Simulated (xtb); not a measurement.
# GFN1-xTB run of C2H10BGeN (SMILES [BH3-][NH2+][GeH2][CH]=C)

Aim: the vertical ionisation energy of C2H10BGeN at GFN1-xTB, from 2 runs. 

Program for the calculation: xtb 6.7.1.

19 further runs of the same task are left out: 19 set aside as unsound or not needed.

### Step 1. The molecule

C2H10BGeN: 15 atoms, total charge 0, spin state singlet. As SMILES, `[BH3-][NH2+][GeH2][CH]=C`. Geometry: a GFN2-xTB relaxation, a rough one for these elements and not checked as a minimum. This is one conformer, not always the lowest.

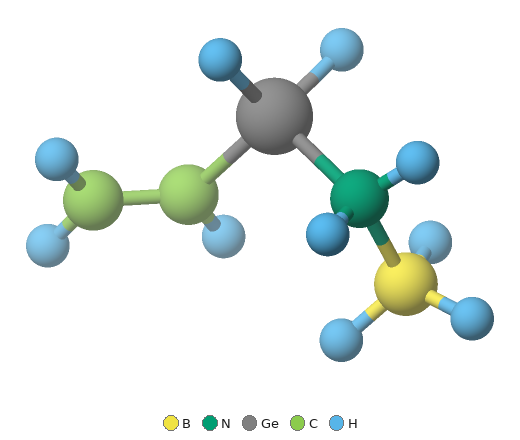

The structure, seen from a chosen angle (boron yellow, nitrogen teal, germanium grey, carbon green, hydrogen blue).

### Step 2. Energy and forces at GFN1-xTB

input.xyz reads:

```xyz
15

B     -0.040650    -1.573690     1.338550
N      1.204860    -0.660720     0.706950
Ge     0.720350     0.091740    -0.959040
C     -1.061500     0.857270    -0.826320
C     -1.324490     2.150110    -0.933590
H      0.437790    -2.217270     2.220010
H     -0.438220    -2.242200     0.425390
H     -0.857170    -0.787630     1.716770
H      1.434720     0.023510     1.418880
H      1.990950    -1.296840     0.632900
H      0.873030    -1.053650    -1.917270
H      1.785460     1.141300    -1.234550
H     -1.853780     0.150520    -0.625400
H     -0.546680     2.873540    -1.128240
H     -2.324670     2.543990    -0.835060
```

Run with:

```
$ xtb input.xyz --grad --gfn 1 > xtb.out
```

Standard output, shortened:

```text
* xtb version 6.7.1
[...]
          :  # basis functions                  46          :
[...]
          :  # electrons                        30          :
[...]
          :  Hamiltonian                  GFN1-xTB          :
[...]
          :  net charge                          0          :
          :  unpaired electrons                  0          :
[...]
   *** convergence criteria satisfied after 12 iterations ***
[...]
         ::                     SUMMARY                     ::
         :::::::::::::::::::::::::::::::::::::::::::::::::::::
         :: total energy             -15.826353846242 Eh    ::
         :: gradient norm              0.036626667775 Eh/a0 ::
         :: HOMO-LUMO gap              3.754894183684 eV    ::
         ::.................................................::
         :: SCC energy               -16.024102098722 Eh    ::
         :: -> electrostatic           0.031100055468 Eh    ::
         :: repulsion energy           0.203185800273 Eh    ::
         :: dispersion energy         -0.005437547794 Eh    ::
         :: halogen bond corr.         0.000000000000 Eh    ::
         :: add. restraining           0.000000000000 Eh    ::
         :: total charge               0.000000000000 e     ::
         :::::::::::::::::::::::::::::::::::::::::::::::::::::
[...]
        15        2.0000           -0.4086310             -11.1194 (HOMO)
        16                         -0.2706411              -7.3645 (LUMO)
[...]
     #   Z sym  total        # sym  WBO       # sym  WBO       # sym  WBO
 ---------------------------------------------------------------------------
     1   5      3.586 --     6      0.943     8      0.887     7      0.863
                             2      0.685     3      0.182
     2   7      3.411 --    10      0.935     9      0.935     3      0.772
                             1      0.685
     3  32      4.174 --     4      1.004    11      0.908    12      0.905
                             2      0.772     1      0.182     7      0.111
                             5      0.101
     4   6      3.976 --     5      1.924     3      1.004    13      0.950
     5   6      3.994 --     4      1.924    15      0.973    14      0.971
                             3      0.101
     6   1      0.988 --     1      0.943
     7   1      0.988 --     1      0.863     3      0.111
     8   1      0.989 --     1      0.887
[...]
          | TOTAL ENERGY              -15.826353846242 Eh   |
          | GRADIENT NORM               0.036626667775 Eh/α |
          | HOMO-LUMO GAP               3.754894183684 eV   |
           -------------------------------------------------
[...]
```

Standard error:

```text
normal termination of xtb
```

It took 0.042 s on 1 thread of Arm Neoverse N1, shared host.

### Step 3. The doublet cation at the same level

input.xyz reads:

```xyz
15
C2H10BGeN
B     -0.04065    -1.57369     1.33855
N      1.20486    -0.66072     0.70695
Ge     0.72035     0.09174    -0.95904
C     -1.06150     0.85727    -0.82632
C     -1.32449     2.15011    -0.93359
H      0.43779    -2.21727     2.22001
H     -0.43822    -2.24220     0.42539
H     -0.85717    -0.78763     1.71677
H      1.43472     0.02351     1.41888
H      1.99095    -1.29684     0.63290
H      0.87303    -1.05365    -1.91727
H      1.78546     1.14130    -1.23455
H     -1.85378     0.15052    -0.62540
H     -0.54668     2.87354    -1.12824
H     -2.32467     2.54399    -0.83506
```

Run with:

```
$ xtb input.xyz --grad --chrg 1 -u 1 --gfn1 | tee out.txt
```

Standard output, shortened:

```text
* xtb version 6.7.1
[...]
[WARNING] Please study the warnings concerning your input carefully
-1- prog_main_parseArguments: The use of '--gfn1' is discouraged, please use '--gfn 1' next time
########################################################################
[...]
          :  # basis functions                  46          :
[...]
          :  # electrons                        29          :
[...]
          :  Hamiltonian                  GFN1-xTB          :
[...]
          :  net charge                          1          :
          :  unpaired electrons                  1          :
[...]
   *** convergence criteria satisfied after 18 iterations ***
[...]
         ::                     SUMMARY                     ::
         :::::::::::::::::::::::::::::::::::::::::::::::::::::
         :: total energy             -15.305424845907 Eh    ::
         :: gradient norm              0.068711361777 Eh/a0 ::
         :: HOMO-LUMO gap              4.778975618014 eV    ::
         ::.................................................::
         :: SCC energy               -15.503173098386 Eh    ::
         :: -> electrostatic           0.109826304847 Eh    ::
         :: repulsion energy           0.203185800273 Eh    ::
         :: dispersion energy         -0.005437547794 Eh    ::
         :: halogen bond corr.         0.000000000000 Eh    ::
         :: add. restraining           0.000000000000 Eh    ::
         :: total charge               1.000000000001 e     ::
         :::::::::::::::::::::::::::::::::::::::::::::::::::::
[...]
        15        1.2107           -0.6201753             -16.8758 (HOMO)
        16                         -0.4445511             -12.0969 (LUMO)
[...]
          | TOTAL ENERGY              -15.305424845907 Eh   |
          | GRADIENT NORM               0.068711361777 Eh/α |
          | HOMO-LUMO GAP               4.778975618014 eV   |
           -------------------------------------------------
[...]
```

Standard error:

```text
normal termination of xtb
```

Wall time 0.049 s (1 thread of Arm Neoverse N1, shared host).

### Step 4. Outcome

At GFN1-xTB:

| quantity | value |
| --- | --- |
| singlet C2H10BGeN: total energy | -15.82635 Eh |
| singlet C2H10BGeN: dipole moment | 4.88 D |
| singlet C2H10BGeN: HOMO energy | -11.12 eV |
| singlet C2H10BGeN: LUMO energy | -7.36 eV |
| singlet C2H10BGeN: HOMO–LUMO gap | 3.75 eV |
| singlet C2H10BGeN: dispersion energy | -14.28 kJ/mol |
| singlet C2H10BGeN: largest force on an atom | 0.874 eV/Å |
| doublet cation: total energy | -15.30542 Eh |
| doublet cation: HOMO energy (partly filled) | -16.88 eV |
| doublet cation: LUMO energy | -12.10 eV |
| doublet cation: dispersion energy | -14.28 kJ/mol |
| doublet cation: largest force on an atom | 2.289 eV/Å |
| vertical ionisation energy (to the doublet cation) | 14.175 eV |

Removing an electron at fixed nuclei costs 14.18 eV (1368 kJ/mol). The largest force (singlet C2H10BGeN) is 0.87 eV/Å: the shape isn't a stationary point for this species at this level. No empirical shift is applied, and without it xTB methods put this difference several eV too high. Mulliken charges (singlet C2H10BGeN) run from -0.37 on N2 to +0.26 on Ge3.
